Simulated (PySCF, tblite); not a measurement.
**C₆H₉B: geometry, infrared bands and NMR shifts**

What infrared bands and NMR shifts should C₆H₉B (`B[C@@H]1CCC12C=C2`) show?

Programs: tblite 0.8.0 and PySCF 2.14.0, with density-fitted response routines of our own. Each step states its level of theory. These are calculated values for one molecule in the gas phase, unless marked as measured. Atoms count from 0, in the outputs and in this text.

## (1) The starting structure

16 atoms, charge 0, multiplicity 1; geometry from: force field or distance geometry start.

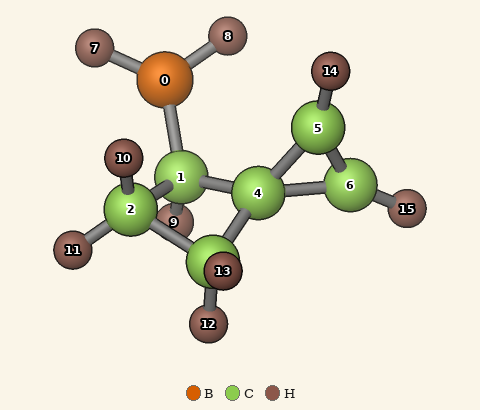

As it starts; boron orange, carbon green, hydrogen brown, atoms numbered.

## (2) Relaxing the molecule with GFN2-xTB

Job settings and geometry (Å):

```
{"job": {"kind": "relax", "xc": "GFN2-xTB", "basis": "xTB"}, "charge": 0, "multiplicity": 1}
B      0.630100     1.853400    -0.560900
C     -0.196200     0.536500    -0.721100
C     -1.435000     0.407300     0.174800
C     -1.077600    -1.071100     0.259800
C      0.279300    -0.620300     0.048000
C      1.392800    -0.650800     0.991500
C      1.503200    -1.385400    -0.136000
H      0.126700     2.914900    -0.458400
H      1.814400     1.744100    -0.459300
H     -0.434000     0.321900    -1.773600
H     -1.270400     0.853000     1.153800
H     -2.399300     0.608900    -0.319500
H     -1.521200    -1.558800    -0.638300
H     -1.374600    -1.536300     1.224700
H      1.854600    -0.326900     1.930200
H      2.099700    -2.081500    -0.727200
```

The run is started by

```bash
$ OMP_NUM_THREADS=1 python probes_run.py task.json out
```

This one command runs all jobs of the session in turn.

The program printed:

```text
step      E/eV     max force
  0    -503.70560    3.248
  1    -504.06212    1.945
  2    -504.15407    1.775
  3    -504.20798    0.980
  4    -504.24954    0.726
  5    -504.30271    0.516
  6    -504.31726    0.290
  7    -504.32862    0.286
  8    -504.33907    0.292
  9    -504.34879    0.281
 10    -504.35690    0.272
 11    -504.36503    0.242
 12    -504.37392    0.251
 13    -504.38236    0.224
 14    -504.38908    0.206
 15    -504.39503    0.229
 16    -504.40159    0.250
 17    -504.40880    0.240
 18    -504.41494    0.190
 19    -504.41907    0.184
 20    -504.42239    0.214
 21    -504.42673    0.258
 22    -504.43287    0.287
 23    -504.43969    0.287
 24    -504.44540    0.216
 25    -504.44963    0.177
 26    -504.45316    0.204
 27    -504.45673    0.160
 28    -504.45969    0.123
 29    -504.46161    0.103
 30    -504.46311    0.119
 31    -504.46504    0.153
 32    -504.46750    0.136
 33    -504.46990    0.103
 34    -504.47154    0.087
 35    -504.47258    0.096
 36    -504.47352    0.099
 37    -504.47485    0.110
 38    -504.47671    0.132
 39    -504.47893    0.131
 40    -504.48083    0.136
 41    -504.48241    0.117
 42    -504.48400    0.106
 43    -504.48613    0.127
 44    -504.48816    0.098
 45    -504.48964    0.091
 46    -504.49074    0.094
 47    -504.49205    0.089
 48    -504.49382    0.102
 49    -504.49589    0.114
 50    -504.49761    0.137
 51    -504.49902    0.088
 52    -504.50033    0.097
 53    -504.50244    0.122
 54    -504.50443    0.102
 55    -504.50587    0.076
 56    -504.50669    0.084
 57    -504.50735    0.084
 58    -504.50812    0.068
 59    -504.50903    0.066
 60    -504.50959    0.048
 61    -504.50989    0.040
 62    -504.51027    0.041
 63    -504.51053    0.038
 64    -504.51073    0.029
 65    -504.51087    0.027
 66    -504.51099    0.025
 67    -504.51108    0.023
 68    -504.51118    0.026
 69    -504.51130    0.032
 70    -504.51143    0.031
 71    -504.51155    0.026
 72    -504.51165    0.026
 73    -504.51177    0.028
 74    -504.51190    0.027
 75    -504.51200    0.017
 76    -504.51204    0.011
 77    -504.51206    0.010
```

Relaxation path: (not every step is listed)

| step | energy from step 0 (eV) | largest force (eV/Å) |
| --- | --- | --- |
| 0 | 0.0000 | 3.2479 |
| 1 | -0.3565 | 1.9453 |
| 2 | -0.4485 | 1.7754 |
| 3 | -0.5024 | 0.9799 |
| 4 | -0.5439 | 0.7259 |
| 5 | -0.5971 | 0.5162 |
| 6 | -0.6117 | 0.2899 |
| 7 | -0.6230 | 0.2858 |
| 8 | -0.6335 | 0.2922 |
| 14 | -0.6835 | 0.2061 |
| 20 | -0.7168 | 0.2138 |
| 26 | -0.7476 | 0.2041 |
| 32 | -0.7619 | 0.1356 |
| 38 | -0.7711 | 0.1322 |
| 44 | -0.7826 | 0.0977 |
| 50 | -0.7920 | 0.1369 |
| 56 | -0.8011 | 0.0837 |
| 62 | -0.8047 | 0.0412 |
| 68 | -0.8056 | 0.0264 |
| 72 | -0.8060 | 0.0260 |
| 73 | -0.8062 | 0.0283 |
| 74 | -0.8063 | 0.0272 |
| 75 | -0.8064 | 0.0175 |
| 76 | -0.8064 | 0.0108 |
| 77 | -0.8065 | 0.0095 |

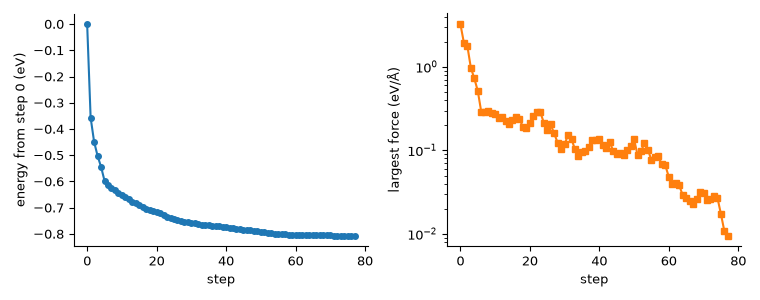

Energy and force, step by step.

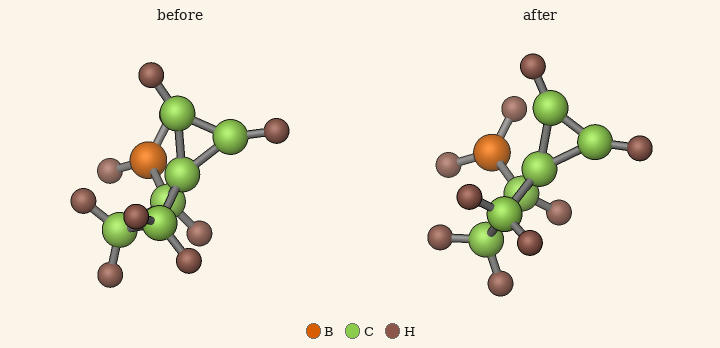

The geometry before (left) and after (right).

Close pairs (by a distance rule), those that changed most:

| bond | before (Å) | after (Å) | change (Å) |
| --- | --- | --- | --- |
| C3–C4 | 1.445 | 1.523 | +0.077 |
| C1–C4 | 1.468 | 1.543 | +0.074 |
| C5–C6 | 1.350 | 1.306 | -0.044 |
| C4–C6 | 1.455 | 1.490 | +0.035 |
| C5–H14 | 1.095 | 1.063 | -0.033 |
| C4–C5 | 1.460 | 1.490 | +0.030 |
| C6–H15 | 1.091 | 1.063 | -0.028 |
| C3–H12 | 1.114 | 1.090 | -0.024 |

The final coordinates are the input of the step that follows.

## (3) Harmonic vibrations with GFN2-xTB

Job settings and geometry (Å):

```
{"job": {"kind": "ir", "xc": "GFN2-xTB", "basis": "xTB"}, "charge": 0, "multiplicity": 1}
B      0.583691     2.002794    -0.263426
C     -0.106803     0.653431    -0.639001
C     -1.553665     0.348337    -0.181307
C     -1.080647    -0.923527     0.543183
C      0.343192    -0.629708     0.089816
C      1.623699    -0.902026     0.801515
C      1.417486    -1.589553    -0.289341
H     -0.045937     2.947331     0.018517
H      1.752749     2.061310    -0.270255
H      0.009564     0.518166    -1.721553
H     -1.973574     1.103623     0.479184
H     -2.254152     0.163076    -0.993094
H     -1.496501    -1.851616     0.150367
H     -1.221339    -0.911699     1.624050
H      2.244992    -0.664689     1.630241
H      1.749647    -2.316305    -0.990308
```

The program printed:

```text
mode    cm-1     km/mol
  1      55.6      0.31
  2     100.1      2.38
  3     203.4      2.21
  4     263.8      0.60
  5     338.4      0.58
  6     374.1      2.12
  7     411.6      0.60
  8     574.6      1.72
  9     695.0      0.29
 10     726.7     34.65
 11     754.1      3.04
 12     785.8     17.68
 13     805.4      3.50
 14     831.1     64.81
 15     844.4     34.70
 16     931.1      9.13
 17     946.9      9.77
 18     967.8      5.20
 19     988.5     59.18
 20    1040.5      0.05
 21    1065.4      3.88
 22    1097.0     31.89
 23    1113.3      4.68
 24    1132.7     12.97
 25    1183.8     33.40
 26    1186.8     20.24
 27    1234.0     13.08
 28    1240.8      9.12
 29    1268.5     29.15
 30    1363.8     48.23
 31    1471.5      0.16
 32    1489.7      0.25
 33    1758.4     24.99
 34    2631.2    110.21
 35    2663.6    141.71
 36    2893.1     29.94
 37    2973.8     19.71
 38    2991.9     51.45
 39    3006.6     70.55
 40    3018.1     53.15
 41    3210.3     13.46
 42    3233.4     11.95
```

The strongest bands and the atoms that carry them (share of the mass-weighted mode):

| cm⁻¹ | km/mol | atoms |
| --- | --- | --- |
| 831 | 64.8 | H7 15 %, B0 15 %, H8 14 %, C1 14 % |
| 988 | 59.2 | H9 38 % |
| 1364 | 48.2 | C4 67 %, C5 12 %, C6 12 % |
| 2631 | 110.2 | H8 55 %, H7 41 % |
| 2664 | 141.7 | H7 52 %, H8 37 %, B0 11 % |
| 2992 | 51.5 | H13 53 %, H12 42 % |
| 3007 | 70.5 | H11 70 %, H10 14 % |
| 3018 | 53.1 | H10 76 %, H11 18 % |

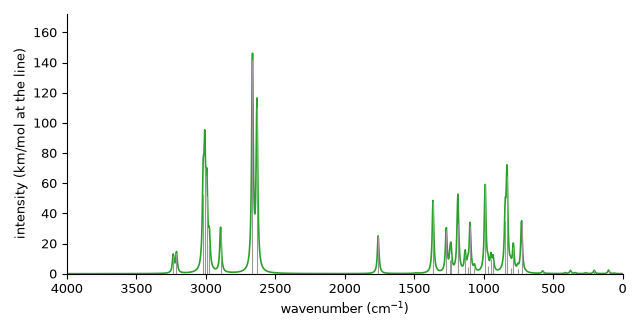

The infrared spectrum from these modes, unscaled. Lines are broadened to a width of 14 cm⁻¹ (Lorentzian).

## (4) NMR shieldings: PBE0/pcSseg-1

The job, as its differences from that of step 3:

```diff
@@ -1,2 +1,2 @@
-{"job": {"kind": "ir", "xc": "GFN2-xTB", "basis": "xTB"}, "charge": 0, "multiplicity": 1}
+{"job": {"kind": "nmr", "xc": "PBE0", "basis": "pcSseg-1"}, "charge": 0, "multiplicity": 1}
 B      0.583691     2.002794    -0.263426
```

Level: GIAO PBE0/pcSseg-1 NMR shielding, non-relativistic, gas phase.

The program printed:

```text
coarse grid: 13184 points
cycle   1  E = -258.3104180525  dE =  1.029e+00  |g| = 3.824e-01  |ddm| = 3.615e+00
cycle   2  E = -258.3059834430  dE =  4.435e-03  |g| = 4.222e-01  |ddm| = 8.879e-01
cycle   3  E = -258.3523895045  dE = -4.641e-02  |g| = 7.267e-02  |ddm| = 5.124e-01
cycle   4  E = -258.3534792361  dE = -1.090e-03  |g| = 2.455e-02  |ddm| = 8.843e-02
cycle   5  E = -258.3536183888  dE = -1.392e-04  |g| = 5.382e-03  |ddm| = 2.596e-02
cycle   6  E = -258.3536246029  dE = -6.214e-06  |g| = 2.024e-03  |ddm| = 5.922e-03
final grid: 126808 points
cycle   7  E = -258.3966701666  dE = -3.806e-05  |g| = 8.466e-03  |ddm| = 3.482e-02
cycle   8  E = -258.3966545301  dE =  1.564e-05  |g| = 1.167e-02  |ddm| = 2.066e-02
cycle   9  E = -258.3966889126  dE = -3.438e-05  |g| = 1.699e-03  |ddm| = 1.203e-02
cycle  10  E = -258.3966896082  dE = -6.956e-07  |g| = 3.457e-04  |ddm| = 1.649e-03
cycle  11  E = -258.3966896327  dE = -2.455e-08  |g| = 1.455e-04  |ddm| = 4.235e-04
cycle  12  E = -258.3966896378  dE = -5.042e-09  |g| = 2.680e-05  |ddm| = 1.450e-04
cycle  13  E = -258.3966896379  dE = -1.668e-10  |g| = 6.599e-06  |ddm| = 2.983e-05
converged SCF energy = -258.3966896379

GIAO shielding tensors (ppm)
atom      isotropic    diamagn.    paramagn.     s11        s22        s33       span
  0 B        9.073     191.409    -182.336    -73.567    -26.592    127.379    200.946
  1 C      132.656     250.152    -117.496    108.610    122.946    166.412     57.803
  2 C      164.893     249.672     -84.779    153.993    162.951    177.734     23.741
  3 C      149.895     246.948     -97.054    124.148    145.870    179.666     55.518
  4 C      159.538     240.536     -80.998    113.639    115.389    249.586    135.947
  5 C       51.948     254.410    -202.461    -90.563     65.057    181.352    271.915
  6 C       56.113     255.601    -199.488    -83.267     71.107    180.500    263.768
  7 H       23.507      29.684      -6.176     14.813     26.964     28.744     13.931
  8 H       23.960      29.943      -5.984     14.978     27.386     29.514     14.536
  9 H       29.009      30.887      -1.878     25.229     28.720     33.076      7.847
 10 H       29.575      30.536      -0.961     26.103     27.159     35.462      9.359
 11 H       29.325      29.910      -0.585     25.822     27.399     34.754      8.932
 12 H       29.489      30.063      -0.574     26.435     27.547     34.484      8.049
 13 H       29.593      30.088      -0.495     26.668     27.579     34.531      7.863
 14 H       24.001      32.414      -8.413     20.582     25.617     25.805      5.223
 15 H       23.964      32.840      -8.876     20.430     25.458     26.005      5.576
```

It took 19 s on 1 thread of Arm Neoverse V2, shared host; peak memory 0.74 GiB.

The references, computed at this level on geometries of the same kind, shield at (ppm): 1H TMS 31.72, 13C TMS 186.9, 11B BF3·OEt2 100.1. Their shielding less the atom's gives the shift. The references are single molecules in the gas phase. Atoms listed in one row are averaged.

| atoms | environment | σ (ppm) | δ (ppm) | δ scaled to CDCl3 |
| --- | --- | --- | --- | --- |
| C5 | alkene CH | 51.9 | 135.0 | 129.8 |
| C6 | alkene CH | 56.1 | 130.8 | 125.8 |
| C1 | sp3 CH bonded to B | 132.7 | 54.3 | 51.1 |
| C3 | sp3 CH2 in a ring | 149.9 | 37.0 | 34.2 |
| C4 | three-membered-ring carbon | 159.5 | 27.4 | 24.8 |
| C2 | sp3 CH2 in a ring | 164.9 | 22.0 | 19.6 |
| H7, H8 | hydrogen on a boron bonded to C | 23.73 | 7.98 | – |
| H15 | hydrogen on an alkene CH | 23.96 | 7.75 | 7.41 |
| H14 | hydrogen on an alkene CH | 24.00 | 7.72 | 7.38 |
| H9 | hydrogen on an sp3 CH bonded to B | 29.01 | 2.71 | 2.66 |
| H11 | hydrogen on an sp3 CH2 in a ring | 29.33 | 2.39 | 2.36 |
| H12 | hydrogen on an sp3 CH2 in a ring | 29.49 | 2.23 | 2.21 |
| H10 | hydrogen on an sp3 CH2 in a ring | 29.58 | 2.14 | 2.12 |
| H13 | hydrogen on an sp3 CH2 in a ring | 29.59 | 2.12 | 2.11 |
| B0 | boron bonded to C, 2 H | 9.1 | 91.0 | – |

The scaled column applies a straight-line fit of computed shieldings to shifts measured in CDCl3 (root-mean-square error 0.16 ppm for H, 1.9 ppm for C).

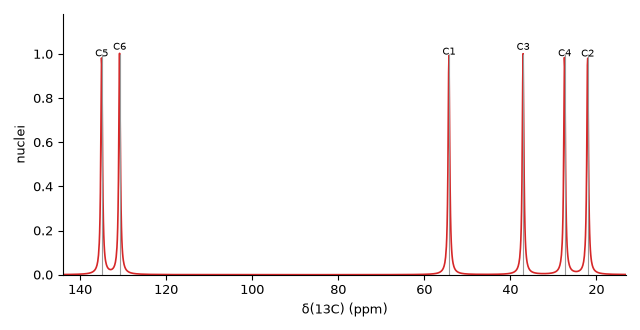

13C lines at the computed shifts, without couplings. Lines are broadened to a width of 0.45 ppm (Lorentzian).

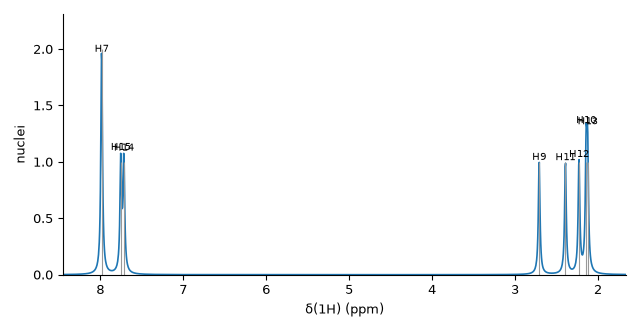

1H lines at the computed shifts, without couplings. Lines are broadened to a width of 0.02 ppm (Lorentzian).

Charges from the same density, by scheme (e):

| atoms | Mulliken | IAO | Hirshfeld | ESP fit |
| --- | --- | --- | --- | --- |
| B0 | 0.25 | 0.06 | 0.15 | 0.28 |
| C1 | -0.37 | -0.28 | -0.11 | -0.05 |
| C2 | -0.17 | -0.26 | -0.07 | -0.26 |
| C3 | -0.09 | -0.29 | -0.08 | -0.06 |
| C4 | -0.24 | 0.04 | 0.01 | 0.27 |
| C5 | -0.05 | -0.16 | -0.05 | -0.23 |
| C6 | -0.03 | -0.16 | -0.05 | -0.38 |

ESP fit charges:

B0 0.28; C1 -0.05; C2 -0.26; C3 -0.06; C4 0.27; C5 -0.23; C6 -0.38; H7 -0.13; H8 -0.14; H9 0.04; H10 0.08; H11 0.07; H12 0.04; H13 0.02; H14 0.19; H15 0.24

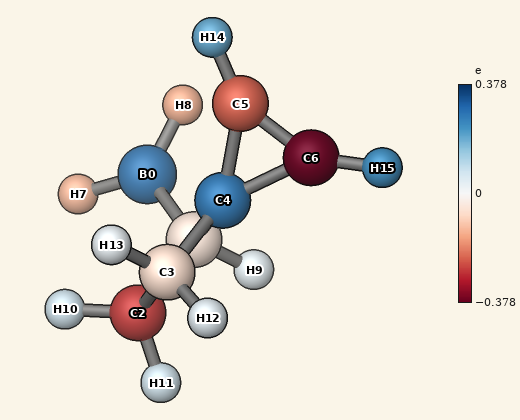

ESP fit charges, as colours on the atoms.

Mayer bond orders: B0–C1 0.98, C1–C2 1.04, C2–C3 1.06, C3–C4 0.98, C4–C5 0.92, C5–C6 1.73, C4–C1 0.92, C6–C4 0.92.

Ring of atoms C1, C2, C3, C4: NICS(0) -0.9, NICS(1) 0.4, NICS(1)zz 2.2 ppm (means of both faces).

Ring of atoms C4, C5, C6: NICS(0) -29.4, NICS(1) -8.2, NICS(1)zz -15.1 ppm (means of both faces).

In rings of three or four atoms NICS is ruled by the nearby σ bonds, so it says little on aromaticity.

## (5) What came out

```
                                                              quantity                                               value
                             strongest single infrared mode (GFN2-xTB)                               2664 cm⁻¹, 142 km/mol
                                          zero-point energy (GFN2-xTB)                                       79.9 kcal/mol
                                13C shifts against TMS (PBE0/pcSseg-1)            135.0, 130.8, 54.3, 37.0, 27.4, 22.0 ppm
1H shifts against TMS (PBE0/pcSseg-1, means over atoms taken as alike)  7.98, 7.75, 7.72, 2.71, 2.39, 2.23, 2.14, 2.12 ppm
                           11B shifts against BF3·OEt2 (PBE0/pcSseg-1)                                            91.0 ppm
```

In words: The optimisation took 77 steps and gained 0.806 eV; among the close pairs (by a distance rule), C3–C4 changed most, from 1.445 to 1.523 Å. No mode is imaginary among the 42: a minimum at this level. The strongest single mode, at 2664 cm⁻¹, moves mainly H7 and H8. GFN2-xTB is a fitted tight-binding method: band positions and strengths are rough. Its intensities can rank the bands wrongly.
